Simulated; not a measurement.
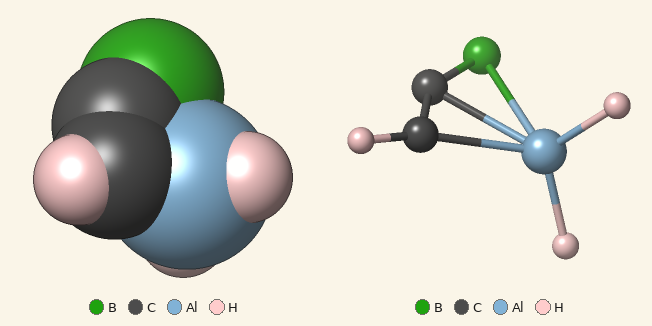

Both panels show the same species.

The species has charge −1 and is a spin singlet. The computed structure is the end point of a PBE-D4/def2-SVPD optimisation. No frequency run is at hand to confirm it as a minimum.

> Give the formula.

C2H3AlB(-), 7 atoms: 2 carbon, 3 hydrogen, 1 aluminium and 1 boron.

> How many atoms are distinct by symmetry?

6: 1 B, 1 C, 1 C, 1 Al, 1 H, 2 H.

> Count the bonded pairs by element.

2 C–Al, 2 Al–H, 1 C–B, 1 C–H, 1 C–C, 1 Al–B. Sticks follow a distance rule.

> Give the symmetry (Schoenflies symbol).

Cs.

Run time: a run of the calculation behind this (7 atoms in its input) took 17 s of wall time on 2 threads of Arm Neoverse V2. The host was shared, and the program was a development build.
